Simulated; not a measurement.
# Simulated STM of Cu(100)-(3x1)-S, hollow site, part 3 of 3

Wanted: filled- and empty-state images of Cu(100)-(3x1)-S, hollow site.

Plane-wave DFT, PBE-D3(BJ), built-in PAW (the session's first sound run).

So far, work function, upper face (eV): step 2 (relaxation) 4.89; step 3 (images and spectra) 4.94.

### 4. Another functional: hamiltonian.xc = "lda"

This step: plane-wave DFT, LDA, built-in PAW; Tersoff-Hamann images, but for the change named below.

The geometry is kept and the functional is LDA; other changes against the main runs: but for the change named below files and no dispersion term, which doesn't act on the electrons.

File input.yaml:

```yaml
crystal:
  lattice:
    - [7.6579664403, 0.0, 0.0]
    - [0.0, 2.5526554801, 0.0]
    - [0.0, 0.0, 24.0223428384]
  atoms:
    - { symbol: Cu, position: [0.1666666667, 0.5, 0.3538372613] }
    - { symbol: Cu, position: [0.5000000017, 0.5, 0.3538372613] }
    - { symbol: Cu, position: [0.8333333317, 0.5, 0.3538372613] }
    - { symbol: Cu, position: [1.7e-09, 0.0, 0.4289756444] }
    - { symbol: Cu, position: [0.3333333317, 0.0, 0.4289756444] }
    - { symbol: Cu, position: [0.6666666667, 0.0, 0.4289756444] }
    - { symbol: Cu, position: [0.1666666667, 0.5, 0.5023134864] }
    - { symbol: Cu, position: [0.4964895829, 0.5, 0.503209215] }
    - { symbol: Cu, position: [0.8368437505, 0.5, 0.503209215] }
    - { symbol: Cu, position: [-0.0088910465, 0.0, 0.5794286215] }
    - { symbol: Cu, position: [0.3422243798, 0.0, 0.5794286215] }
    - { symbol: Cu, position: [0.6666666667, 0.0, 0.5736992274] }
    - { symbol: S, position: [0.1666666667, 0.5, 0.6401273228] }
kpoints:
  mp_grid: { grid: [8, 24, 1] }
hamiltonian:
  xc: lda
scf:
  occupations: { method: fermi_dirac, width: 0.05 }
  convergence: { dr2_threshold: 1.0e-09 }
  n_extra_bands: 26
efield:
  axis: 3
  dipole_correction: true
  ramp_position: 0.97
  ramp_width: 0.06
output:
  band_densities: [{ e_range: [-0.4, 0] }, { e_range: [0, 0.4] }]
  write_potential: true
  write_density: true
  volumetric_format: npy
```

Started as:

```bash
$ dft run input.yaml --threads 8 --pin off --max-ram 12288MiB --backend cpu --events-out ev --progress --plain --runs-dir out
```

Numbers of over 12 decimals in the logs are rounded to 6 here.

Log:

```text
[...]
Crystal: 13 atoms, lattice volume = 469.592 Å³
Basis set: ecut = 420 eV, 9233 PW (Γ)
Bands: 143, of which v1, the nominal top of the filled ones, is band 117 counted from 1 (116 counted from 0)
Symmetry: 4 space group operations
[...]
k-points: 65 of 192
[...]
SCF iter   1: F=—  HF=-79534.235900 eV  |F-HF|=—  |Δ(HF+E_count)|=         —  Δρ=1.23e-2  dr2=3.76e-1  ethr=1.77e-3  p=-0.022 e·Å  D=-8.62e-3 V/Å  ΔV_dip=0.21 eV  dr2_dipole=3.79e-3  V_vac-E_F(+/−)=5.02/4.82 eV  ⟨swp⟩=8.2  Hψ=42362  notcnv=0  defer=722
[...]
SCF iter  13: F=-79534.154580 eV  HF=-79534.154580 eV  |F-HF|=1.12e-9  |Δ(HF+E_count)|=   1.43e-8  Δρ=3.86e-7  dr2=8.96e-10  ethr=1.00e-12  p=-0.033 e·Å  D=-1.28e-2 V/Å  ΔV_dip=0.31 eV  dr2_dipole=2.44e-14  V_vac-E_F(+/−)=5.23/4.93 eV  ⟨swp⟩=15.8  Hψ=49614  notcnv=0
SCF 1 converged in 13 iterations: F = -79534.154580 eV  dr2 = 8.96e-10
[...]
SCF converged after 13 iterations
Free energy (F): -79534.154580 eV
[...]
Internal energy: -79534.120391 eV  (E = F + TS)
E sigma→0 (E₀):  -79534.137485 eV
Entropy (-TS):   -0.034189 eV (-2.630 meV/atom)
Fermi energy:    1.894180 eV
Dipole field:    D = -0.012850 V/Å  (p = -0.033347 e·Å, saw-weighted, corrected)
Work function:   Φ+ = 5.2347 eV   Φ− = 4.9261 eV
[...]
--- Band table (eV; the first three rows and the last of 65) ---
  k-point 0: bands = [... 113 lower, 0.3804, 0.4378, 0.4388, 0.4512, 0.7226, 1.4570, 1.8896, 2.7398, ... 22 higher]
  k-point 1: bands = [... 113 lower, 0.3877, 0.4156, 0.4316, 0.4650, 0.8002, 1.5311, 1.9556, 2.8189, ... 22 higher]
  k-point 2: bands = [... 113 lower, 0.3816, 0.3995, 0.4441, 0.5499, 0.9883, 1.7292, 2.1387, 3.0334, ... 22 higher]
  k-point 64: bands = [... 113 lower, 2.0820, 2.1913, 2.2245, 2.8937, 2.9078, 3.2748, 4.2416, 4.5362, ... 22 higher]
--- Band densities, each state counted as filled ---
  window                                       electrons  max residual (eV)  cut levels
  e_range: [-0.4, 0]                            1.822917             3.4e-6           0
  e_range: [0, 0.4]                             1.510417             1.1e-5           0
```

Wall time 1.9 min (8 threads of Arm Neoverse V2, shared host); peak memory 5.8 GiB; 15 min of CPU time.

This step gave:

```
energy at zero smearing        : -79534.1375 eV
work function, upper face      : 5.235 eV
work function, lower face      : 4.926 eV
dipole along the normal        : -0.03335 e·Å
decay constant at -0.4 V       : 1.345 Å⁻¹
decay constant at +0.4 V       : 1.297 Å⁻¹
step between the vacuum levels : 0.3087 eV
```

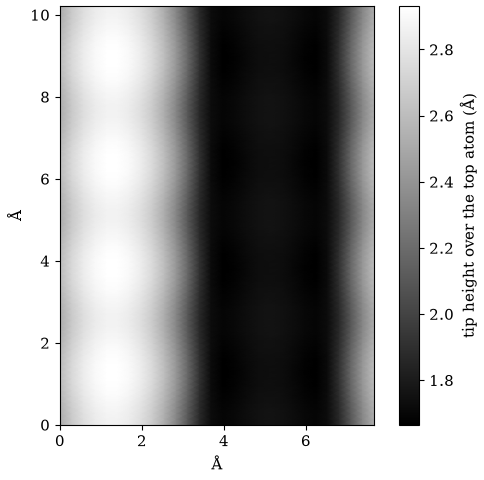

Tip height over the top atom over a1 and a2. Constant current at the density 4.616e-05 e/Å^3, sample bias -0.4 V. The cell is repeated, with its origin at the lower left corner.

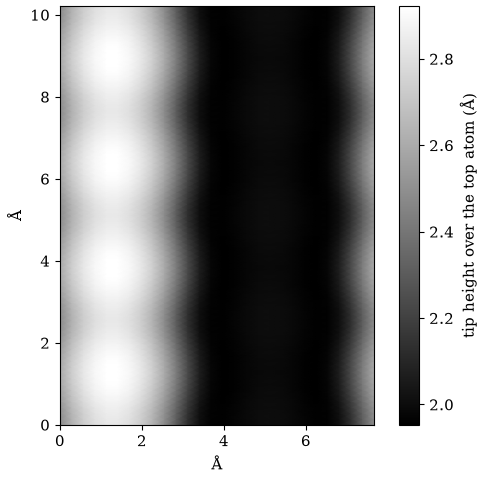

Tip height over the top atom over a1 and a2. Constant current at the density 3.656e-05 e/Å^3, sample bias +0.4 V. The cell is repeated, with its origin at the lower left corner.

The work function comes to 5.23 eV, +0.29 eV from the first level.

### 5. Another functional: hamiltonian.xc = "r2scan"

This step: plane-wave DFT, r2SCAN, built-in PAW; Tersoff-Hamann images, but for the change named below.

The geometry is kept and the functional is r2SCAN; other changes against the main runs: but for the change named below files, cutoff 420 → 500 and no dispersion term, which doesn't act on the electrons.

Edit input.yaml of step 4 so:

```diff
@@ -22,3 +22,3 @@
 hamiltonian:
-  xc: lda
+  xc: r2scan
 scf:
```

Log:

```text
[...]
Crystal: 13 atoms, lattice volume = 469.592 Å³
Basis set: ecut = 500 eV, 11969 PW (Γ), exchange–correlation on 240×80×720 points (64 copies of the dense FFT grid, shifted against one another)
Bands: 143, of which v1, the nominal top of the filled ones, is band 117 counted from 1 (116 counted from 0)
Symmetry: 4 space group operations
[...]
k-points: 65 of 192
[...]
SCF iter   1: F=—  HF=-80477.674396 eV  |F-HF|=—  |Δ(HF+E_count)|=         —  Δρ=2.45e-2  dr2=1.63e0  dr2_τ=1.67e-2  ethr=1.77e-3  p=-0.022 e·Å  D=-8.62e-3 V/Å  ΔV_dip=0.21 eV  dr2_dipole=7.04e-3  V_vac-E_F(+/−)=5.01/4.80 eV  ⟨swp⟩=7.9  Hψ=40952  notcnv=0  defer=747
[...]
SCF iter  19: F=-80477.445845 eV  HF=-80477.445845 eV  |F-HF|=7.71e-10  |Δ(HF+E_count)|=    0.00e0  Δρ=1.90e-7  dr2=3.18e-10  dr2_τ=7.62e-13  ethr=1.00e-12  p=-0.050 e·Å  D=-1.94e-2 V/Å  ΔV_dip=0.47 eV  dr2_dipole=5.07e-12  V_vac-E_F(+/−)=5.03/4.57 eV  ⟨swp⟩=4.9  Hψ=26904  notcnv=0
SCF 1 converged in 19 iterations: F = -80477.445845 eV  dr2 = 3.18e-10
[...]
SCF converged after 19 iterations
an eigenvalue changed by more than its tolerance at an iteration that met the thresholds in force, so the SCF went on 2 times, its first undamped step at iteration 16: the last check found none over its tolerance
Free energy (F): -80477.445845 eV
[...]
Internal energy: -80477.413574 eV  (E = F + TS)
E sigma→0 (E₀):  -80477.429709 eV
Entropy (-TS):   -0.032271 eV (-2.482 meV/atom)
Fermi energy:    2.159736 eV
Dipole field:    D = -0.019448 V/Å  (p = -0.050470 e·Å, saw-weighted, corrected)
Work function:   Φ+ = 5.0331 eV   Φ− = 4.5659 eV
[...]
--- Band table (eV; the first three rows and the last of 65) ---
  k-point 0: bands = [... 113 lower, 0.5632, 0.6221, 0.6247, 0.6291, 0.9336, 1.7439, 2.1432, 3.0609, ... 22 higher]
  k-point 1: bands = [... 113 lower, 0.5720, 0.6014, 0.6072, 0.6497, 1.0146, 1.8191, 2.2123, 3.1420, ... 22 higher]
  k-point 2: bands = [... 113 lower, 0.5594, 0.5870, 0.6267, 0.7414, 1.2107, 2.0216, 2.4042, 3.3637, ... 22 higher]
  k-point 64: bands = [... 113 lower, 2.3571, 2.4682, 2.5034, 3.1672, 3.1835, 3.5748, 4.6505, 4.9422, ... 22 higher]
--- Band densities, each state counted as filled ---
  window                                       electrons  max residual (eV)  cut levels
  e_range: [-0.4, 0]                            1.739583             2.3e-6           0
  e_range: [0, 0.4]                             1.447917             5.7e-6           0
```

The job ended after 4.6 min (8 threads; peak memory 7.8 GiB).

This step gave:

```
energy at zero smearing        : -80477.4297 eV
work function, upper face      : 5.033 eV
work function, lower face      : 4.566 eV
dipole along the normal        : -0.05047 e·Å
decay constant at +0.4 V       : 1.290 Å⁻¹
step between the vacuum levels : 0.4672 eV
```

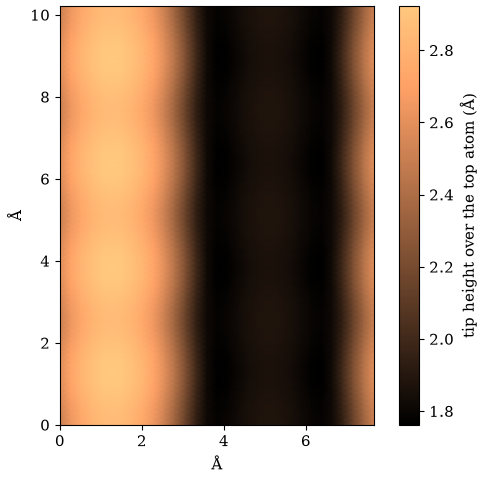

Tip height over the top atom over a1 and a2. Constant current at the density 3.606e-05 e/Å^3, sample bias -0.4 V. The cell is repeated, with its origin at the lower left corner.

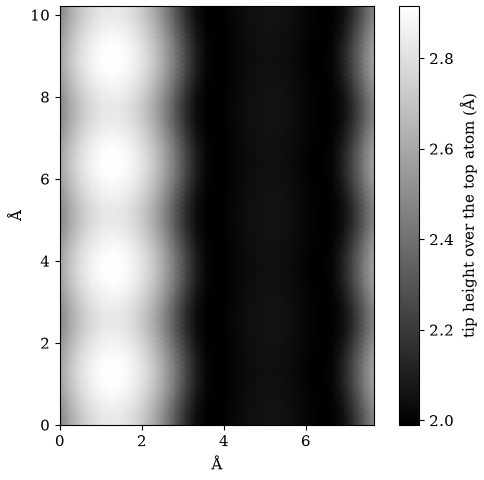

Tip height over the top atom over a1 and a2. Constant current at the density 3.074e-05 e/Å^3, sample bias +0.4 V. The cell is repeated, with its origin at the lower left corner.

The work function comes to 5.03 eV, +0.09 eV from the first level.

### 6. A changed input

This step: plane-wave DFT, PBE-D3(BJ), built-in PAW; Tersoff-Hamann images.

A run with a changed input: it repeats the earlier run that gave the images with kpoints.mp_grid.grid from [8, 24, 1] to [2, 6, 1]; its output block differs too.

Edit input.yaml of step 5 so:

```diff
@@ -20,5 +20,6 @@
 kpoints:
-  mp_grid: { grid: [8, 24, 1] }
+  mp_grid: { grid: [2, 6, 1] }
 hamiltonian:
-  xc: r2scan
+  xc: pbe
+  dispersion: d3bj
 scf:
```

Log:

```text
[...]
Crystal: 13 atoms, lattice volume = 469.592 Å³
Basis set: ecut = 420 eV, 9233 PW (Γ)
Bands: 143, of which v1, the nominal top of the filled ones, is band 117 counted from 1 (116 counted from 0)
Symmetry: 4 space group operations
[...]
k-points: 8 of 12
[...]
SCF iter   1: F=—  HF=-80406.606219 eV  |F-HF|=—  |Δ(HF+E_count)|=         —  Δρ=4.01e-3  dr2=3.78e-1  ethr=1.77e-3  p=-0.022 e·Å  D=-8.62e-3 V/Å  ΔV_dip=0.21 eV  dr2_dipole=1.09e-1  V_vac-E_F(+/−)=4.55/4.34 eV  ⟨swp⟩=7.9  Hψ=5055  notcnv=0  defer=94
[...]
SCF iter  17: F=-80406.587045 eV  HF=-80406.587045 eV  |F-HF|=4.06e-9  |Δ(HF+E_count)|=   4.26e-9  Δρ=2.24e-7  dr2=2.01e-10  ethr=1.00e-12  p=-0.020 e·Å  D=-7.71e-3 V/Å  ΔV_dip=0.19 eV  dr2_dipole=1.04e-13  V_vac-E_F(+/−)=4.73/4.55 eV  ⟨swp⟩=17.1  Hψ=5145  notcnv=0
SCF 1 converged in 17 iterations: F = -80406.587045 eV  dr2 = 2.01e-10
[...]
SCF converged after 17 iterations
Free energy (F): -80406.587045 eV
[...]
Internal energy: -80406.540800 eV  (E = F + TS)
E sigma→0 (E₀):  -80406.563923 eV
Entropy (-TS):   -0.046244 eV (-3.557 meV/atom)
Fermi energy:    2.368918 eV
Dipole field:    D = -0.007709 V/Å  (p = -0.020006 e·Å, saw-weighted, corrected)
Work function:   Φ+ = 4.7340 eV   Φ− = 4.5488 eV
[...]
--- Band table (eV; the first three rows and the last of 8) ---
  k-point 0: bands = [... 113 lower, 0.7861, 0.8369, 0.8421, 0.8536, 1.0642, 1.8571, 2.2575, 3.1092, ... 22 higher]
  k-point 1: bands = [... 113 lower, 0.7627, 0.8481, 0.9966, 1.3827, 1.8605, 2.4653, 2.7717, 3.1145, ... 22 higher]
  k-point 2: bands = [... 113 lower, 1.0072, 1.4205, 1.4274, 2.2310, 2.8609, 3.3245, 4.4851, 4.9219, ... 22 higher]
  k-point 7: bands = [... 113 lower, 2.4551, 2.5726, 2.6114, 3.2998, 3.3002, 3.6007, 4.6212, 4.8999, ... 22 higher]
--- Band densities, each state counted as filled ---
  window                                       electrons  max residual (eV)  cut levels
  e_range: [-0.4, 0]                            1.166667             2.4e-6           0
  e_range: [0, 0.4]                             2.166667             1.9e-5           0
```

Run time: 14 s. Hardware: 8 threads; peak memory 2.2 GiB.

| quantity | this run | earlier run | difference |
| --- | --- | --- | --- |
| work function, upper face (eV) | 4.734 | 4.942 | -0.21 |
| work function, lower face (eV) | 4.549 | 4.567 | -0.018 |
| dipole along the normal (e·Å) | -0.02001 | -0.04057 | 0.021 |
| decay constant at -0.4 V (Å⁻¹) | 1.367 | 1.307 | 0.061 |
| corrugation at -0.4 V, setpoint from 2.5 Å (Å) | 0.7823 | 1.238 | -0.46 |
| decay constant at +0.4 V (Å⁻¹) | 1.183 | 1.261 | -0.078 |

What moves beyond 0.01 in its unit (for the dipole 0.5 % and 5e-5 e·Å, for corrugations under 0.1 Å a tenth of their size): dipole along the normal (+0.0206 e·Å), corrugation at -0.4 V, setpoint from 2.5 Å (-0.456 Å), work function, upper face (-0.208 eV), decay constant at +0.4 V (-0.0783 Å⁻¹) and decay constant at -0.4 V (+0.0606 Å⁻¹), among others.

The change shows in the results, which are not taken further.

### 7. A changed input

An input spoilt on purpose, to show how the run answers: it repeats the earlier run that gave the images with efield.amplitude to 1.5, and scf.max_iter set to 80; its output block differs too.

Edit input.yaml of step 6 so:

```diff
@@ -20,3 +20,3 @@
 kpoints:
-  mp_grid: { grid: [2, 6, 1] }
+  mp_grid: { grid: [8, 24, 1] }
 hamiltonian:
@@ -28,2 +28,3 @@
   n_extra_bands: 26
+  max_iter: 80
 efield:
@@ -33,2 +34,3 @@
   ramp_width: 0.06
+  amplitude: 1.5
 output:
```

Log:

```text
[...]
Crystal: 13 atoms, lattice volume = 469.592 Å³
Basis set: ecut = 420 eV, 9233 PW (Γ)
Bands: 143, of which v1, the nominal top of the filled ones, is band 117 counted from 1 (116 counted from 0)
Symmetry: 4 space group operations
[...]
k-points: 65 of 192
[...]
SCF iter   1: F=—  HF=-80418.077134 eV  |F-HF|=—  |Δ(HF+E_count)|=         —  Δρ=1.34e-1  dr2=7.08e1  ethr=3.10e-3  p=1.833 e·Å  D=7.06e-1 V/Å  ΔV_dip=-16.96 eV  dr2_dipole=8.48e0  V_vac-E_F(+/−)=14.43/3.05 eV  ⟨swp⟩=10.7  Hψ=50005  notcnv=0  defer=654
[...]
SCF iter  19: F=-80407.826765 eV  HF=-80407.826765 eV  |F-HF|=6.98e-10  |Δ(HF+E_count)|=  1.60e-10  Δρ=1.86e-7  dr2=1.23e-10  ethr=1.00e-12  p=1.448 e·Å  D=5.58e-1 V/Å  ΔV_dip=-13.40 eV  dr2_dipole=6.24e-12  V_vac-E_F(+/−)=15.19/0.66 eV  ⟨swp⟩=2.3  Hψ=25360  notcnv=0
WARN: efield: at this solve's end the planar-averaged density reaches 1.84e-4 e/Å³ inside the ramp window [0.9284, 0.1699] (bound 1e-5 e/Å³); the window's nearer edge stands 4.42 Å from this solve's nearest atom along the axis. Its free energy, forces, stress, dipole, levels and responses can be off, and this figure does not tell by how much. The cell may have no vacuum along `efield.axis`. A short vacuum, a low `basis.ecutwfc` or `basis.ecutrho_ratio` and negative occupations (`scf.occupations.method`) can put density there. See the manual's quickstart, § The vacuum guard
SCF 1 converged in 19 iterations: F = -80407.826765 eV  dr2 = 1.23e-10
[...]
SCF converged after 19 iterations
Free energy (F): -80407.826765 eV
[...]
Internal energy: -80407.789473 eV  (E = F + TS)
E sigma→0 (E₀):  -80407.808119 eV
Entropy (-TS):   -0.037292 eV (-2.869 meV/atom)
Fermi energy:    1.552453 eV
Dipole field:    D = 0.557821 V/Å  (p = 1.447619 e·Å, saw-weighted, corrected)
Work function:   not extracted (applied field tilts the vacuum); planar V_es + V_field profile in the machine report
[...]
Vacuum region:   at the solve's end the planar-averaged density reaches 1.84e-4 e/Å³ inside the ramp window [0.9284, 0.1699] (bound 1e-5 e/Å³)
[...]
--- Band table (eV; the first three rows and the last of 65) ---
  k-point 0: bands = [... 113 lower, 0.0480, 0.1097, 0.1210, 0.1211, 0.3953, 1.0521, 1.5144, 2.1700, ... 22 higher]
  k-point 1: bands = [... 113 lower, 0.0535, 0.0950, 0.0972, 0.1428, 0.4709, 1.1290, 1.5815, 2.2468, ... 22 higher]
  k-point 2: bands = [... 113 lower, 0.0476, 0.0744, 0.1072, 0.2299, 0.6552, 1.3312, 1.7671, 2.4557, ... 22 higher]
  k-point 64: bands = [... 113 lower, 1.7534, 1.8521, 1.8845, 2.5220, 2.5365, 2.9765, 3.9261, 4.2164, ... 22 higher]
--- Band densities, each state counted as filled ---
  window                                       electrons  max residual (eV)  cut levels
  e_range: [-0.4, 0]                            1.864583             4.1e-6           0
  e_range: [0, 0.4]                             1.531250             1.8e-5           0
```

It took 2.7 min on 8 threads; peak memory 5.7 GiB; 21 min of CPU time.

| quantity | this run | earlier run | difference |
| --- | --- | --- | --- |
| dipole along the normal (e·Å) | 1.448 | -0.04057 | 1.5 |
| decay constant at -0.4 V (Å⁻¹) | 1.818 | 1.307 | 0.51 |
| corrugation at -0.4 V, setpoint from 2.5 Å (Å) | 1.206 | 1.238 | -0.033 |
| decay constant at +0.4 V (Å⁻¹) | 1.790 | 1.261 | 0.53 |
| corrugation at +0.4 V, setpoint from 2.5 Å (Å) | 1.021 | 0.9878 | 0.033 |

The applied field differs between the two, so the dipoles differ in any case.

Besides the dipole, what moves beyond 0.01 in its unit (for the dipole 0.5 % and 5e-5 e·Å, for corrugations under 0.1 Å a tenth of their size): decay constant at +0.4 V (+0.529 Å⁻¹), decay constant at -0.4 V (+0.511 Å⁻¹), corrugation at +0.4 V, setpoint from 2.5 Å (+0.0327 Å) and corrugation at -0.4 V, setpoint from 2.5 Å (-0.0326 Å).

In so strong a field the program warns of density in the ramp of the sawtooth; these numbers are not the system's.

### 8. Results

- work function: 4.94 eV
- filled states, sample bias -0.05 V, setpoint the mean density at 2.5 Å: corrugation 0.95 Å, highest over S
- filled states, sample bias -0.05 V, setpoint the mean density at 4 Å: corrugation 0.62 Å, highest over S
- filled states, sample bias -0.4 V, setpoint the mean density at 2.5 Å: corrugation 1.2 Å, highest over S
- filled states, sample bias -0.4 V, setpoint the mean density at 4 Å: corrugation 0.98 Å, highest over S
- filled states, sample bias -1.2 V, setpoint the mean density at 2.5 Å: corrugation 1.4 Å, highest over S
- filled states, sample bias -1.2 V, setpoint the mean density at 4 Å: corrugation 1.2 Å, highest over S
- empty states, sample bias +0.05 V, setpoint the mean density at 2.5 Å: corrugation 1.1 Å, highest over S
- empty states, sample bias +0.05 V, setpoint the mean density at 4 Å: corrugation 0.97 Å, highest over S
- empty states, sample bias +0.4 V, setpoint the mean density at 2.5 Å: corrugation 0.99 Å, highest over S
- empty states, sample bias +0.4 V, setpoint the mean density at 4 Å: corrugation 0.75 Å, highest over S
- empty states, sample bias +1.2 V, setpoint the mean density at 2.5 Å: corrugation 1.1 Å, highest over S
- empty states, sample bias +1.2 V, setpoint the mean density at 4 Å: corrugation 0.85 Å, highest over S

**Reading.** The bright spots lie over S in the filled states and over S in the empty states, with corrugations from 0.62 to 1.4 Å. Between 3 and 5 Å the density falls as exp(−2κz) with κ from 1.19 to 1.35 Å⁻¹, so the current drops by a factor of 11 to 15 per ångström. Windows of 0.1 eV or less hold few states of the mesh, so their images are sensitive to sampling. The Tersoff-Hamann model takes an s-wave tip and leaves out forces between tip and sample. Images nearer than 3 Å are at the edge of what it can describe. The in-plane cell was held at the value typed in, not relaxed.

[Logs are printed without paths, hosts, clocks, repeated set-up lines and the standing remarks that a program may print on its own settings, such as how far it seeks lower states.]

[Hosts, paths, dates, database ids (printed as entryN), source tags and the programs' standing remarks are cut or masked in the printed files.]
